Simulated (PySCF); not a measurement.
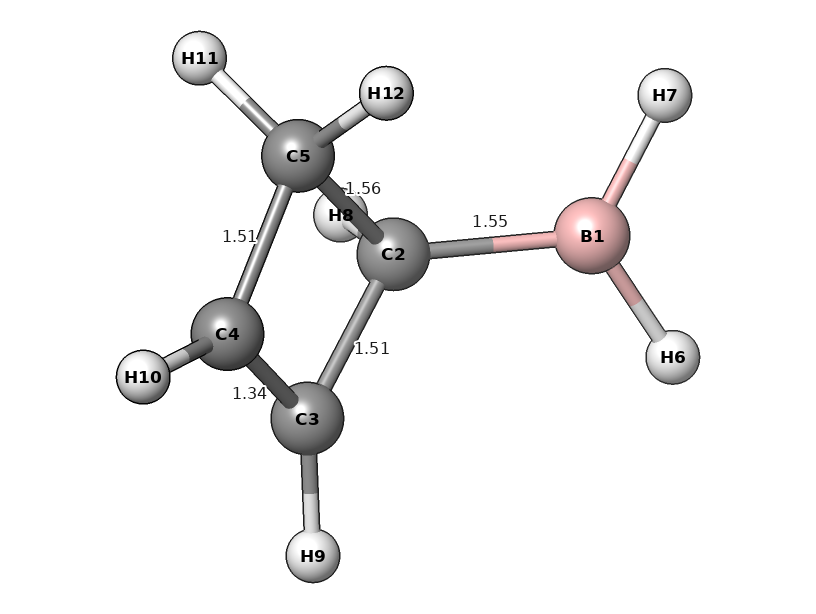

Bond lengths are marked in Å; every bond is drawn as one stick. The geometry was computed by an optimisation with PBE0-D3(BJ)/def2-SVP. No frequency run is at hand to confirm it as a minimum.

### Which of the marked bonds are single, double, triple or aromatic?

B1–C2 single; C2–C3 single; C2–C5 single; C3–C4 double; C4–C5 single.

### Write the SMILES.

B[C@H]1C=CC1

The PBE0-D3(BJ)/def2-SVP geometry optimisation behind this (12 atoms in its input) took 52 s (wall time) on one thread of Arm Neoverse V1, with a peak memory of 0.44 GiB. The host was shared, so the time is rough.
